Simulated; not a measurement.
# [S3]− at U-wB97M-V/STO-3G

Aim: the energy change on altering one bond length of [S3]− at U-wB97M-V/STO-3G, from 2 runs. 

Program for the calculation: unnamed code.

25 further runs of the same task are left out: 24 that didn't finish, 1 set aside as unsound or not needed.

**1. The structure to begin with**

The species is [S3]− (3 atoms), meant as a doublet with charge -1. The coordinates come from a GFN2-xTB relaxation.

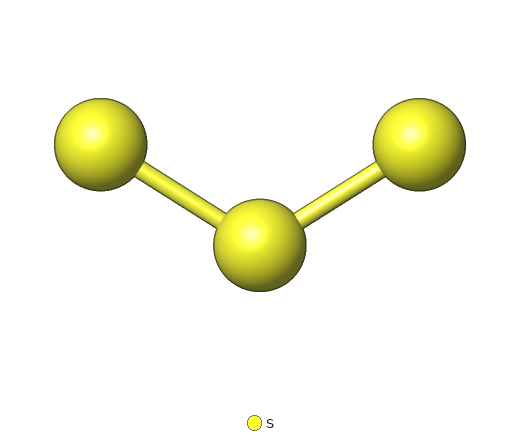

The structure, seen from a chosen angle (sulfur yellow).

**2. A single-point energy at U-wB97M-V/STO-3G**

File run.yaml:

```yaml
basis:
  gaussian:
    orbitals: STO-3G
crystal:
  periodic: [false, false, false]
  atoms:
    - {symbol: S, position_ang: [-1.117260, 0.295410, 1.265730]}
    - {symbol: S, position_ang: [0.397110, 0.584890, 0.015760]}
    - {symbol: S, position_ang: [0.720140, -0.880310, -1.281490]}
magnetization:
  spin_polarized: true
  initial_magnetization: 1
accuracy: high
hamiltonian:
  xc: {name: wB97M-V}
total_charge: -1
```

The run is started by

```
$ dft run run.yaml --threads 1 --pin off --max-ram 2610MiB --events-out events.jsonl --progress --plain --runs-dir runs
```

Log:

```text
Warning: RAYON_NUM_THREADS=1 ignored (pool sized by the plan → 1); use --threads N
Functional definition: wB97M-V
  name "wB97M-V"
  parameter omega = 0.3/bohr
  parameter cx = 0.15
  parameter cx01 = 1.007
  parameter cx10 = 0.259
  parameter css00 = 0.443
  parameter css04 = -1.437
  parameter css10 = -4.535
  parameter css20 = -3.390
  parameter css43 = 4.278
  parameter cos00 = 1.000
  parameter cos10 = 1.358
  parameter cos20 = 2.924
  parameter cos21 = -8.812
  parameter cos60 = -1.390
  parameter cos61 = 9.142
  parameter b = 6.0
  parameter c = 0.01
  gx(w, u) = 1 - cx + cx01*u + cx10*w
  gss(w, u) = css00 + css04*u^4 + css10*w + css20*w^2 + css43*w^4*u^3
  gos(w, u) = cos00 + cos10*w + (cos20 + cos21*u)*w^2 + (cos60 + cos61*u)*w^6
  exchange = spin_sum(e_x_unif_sr(omega)*gx(b97_w, b97_u_x)) + cx*exact_x_sr(omega) + exact_x_lr(omega)
  correlation = spin_sum(e_c_pw_mod_same_spin*gss(b97_w, b97_u_same))
      + integral(e_c_pw_mod_opposite_spin*gos(b97_w_opposite, b97_u_opposite)) + vv10(b, c)
482 factors; integrals over basis functions are off by at most 8.6e-9 eV
150 factors; integrals over basis functions are off by at most 8.2e-10 eV
mean field evaluation 1: about -32141.3155 eV, gradient 1.9e1 eV
mean field evaluation 2: about -32143.4237 eV, gradient 1.1e1 eV
mean field evaluation 4: about -32144.4652 eV, gradient 1.4e-1 eV
mean field evaluation 8: about -32144.4789 eV, gradient 3.7e-3 eV
mean field evaluation 16: about -32144.4789 eV, gradient 7.8e-6 eV
mean field -32144.47892665 eV, -1181.2878122439 hartree, gradient 4.0e-8 eV, S^2 0.750080; 2 other end points of the search recorded, 0 dependent functions left out
reference -32144.47892843 eV, -1181.2878123095 hartree; 25, 24 occupied and 2, 3 virtual orbitals, 482 factors
Total energy: -32144.47892843 eV, -1181.2878123095 hartree
```

It took 32 s on 1 thread of Arm Neoverse V1, shared host; peak memory 0.53 GiB.

**3. The distorted shape at the same level**

File job.yaml:

```yaml
crystal:
  periodic: [false, false, false]
  atoms:
    - {symbol: S, position_ang: [-1.198018, 0.661714, 1.590046]}
    - {symbol: S, position_ang: [0.316352, 0.951194, 0.340076]}
    - {symbol: S, position_ang: [0.720140, -0.880310, -1.281490]}
basis:
  gaussian:
    orbitals: STO-3G
total_charge: -1
magnetization:
  spin_polarized: true
  initial_magnetization: 1
hamiltonian:
  xc: {name: wB97M-V}
accuracy: high
```

The run is started by

```
$ dft run job.yaml --threads 1 --pin off --max-ram 2610MiB --events-out events.jsonl --progress --plain --runs-dir runs
```

Log:

```text
Warning: RAYON_NUM_THREADS=1 ignored (pool sized by the plan → 1); use --threads N
[... 19 set-up lines as earlier in the session ...]
  gx(w, u) = 1 - cx + cx01*u + cx10*w
  gss(w, u) = css00 + css04*u^4 + css10*w + css20*w^2 + css43*w^4*u^3
  gos(w, u) = cos00 + cos10*w + (cos20 + cos21*u)*w^2 + (cos60 + cos61*u)*w^6
[... 2 set-up lines as earlier in the session ...]
      + integral(e_c_pw_mod_opposite_spin*gos(b97_w_opposite, b97_u_opposite)) + vv10(b, c)
471 factors; integrals over basis functions are off by at most 7.2e-9 eV
154 factors; integrals over basis functions are off by at most 8.1e-10 eV
mean field evaluation 1: about -32137.5357 eV, gradient 2.1e1 eV
mean field evaluation 2: about -32133.7554 eV, gradient 2.6e1 eV
mean field evaluation 4: about -32143.0396 eV, gradient 1.2e0 eV
mean field evaluation 8: about -32143.1822 eV, gradient 2.8e-1 eV
mean field evaluation 16: about -32143.1775 eV, gradient 4.2e-3 eV
mean field evaluation 32: about -32143.1775 eV, gradient 2.3e-7 eV
mean field -32143.17753486 eV, -1181.2399869779 hartree, gradient 4.4e-8 eV, S^2 0.751299; 4 other end points of the search recorded, 0 dependent functions left out
reference -32143.17753674 eV, -1181.2399870468 hartree; 25, 24 occupied and 2, 3 virtual orbitals, 471 factors
Total energy: -32143.17753674 eV, -1181.2399870468 hartree
```

It took 43 s on 1 thread of Arm Neoverse V1, shared host; peak memory 0.53 GiB.

**4. Results**

At U-wB97M-V/STO-3G:

| quantity | value |
| --- | --- |
| first shape: total energy | -1181.28781 Eh |
| first shape: ⟨S²⟩ | 0.750 |
| distorted shape: total energy | -1181.23999 Eh |
| distorted shape: ⟨S²⟩ | 0.751 |
| energy change with the S2–S3 bond stretched from 1.983 to 2.479 Å | 1.301 eV |

With the S2–S3 bond stretched from 1.983 to 2.479 Å the energy rises by 1.30 eV (126 kJ/mol). The first shape isn't relaxed at this level, so the change isn't measured from a minimum. The minimal basis adds a large error of its own.
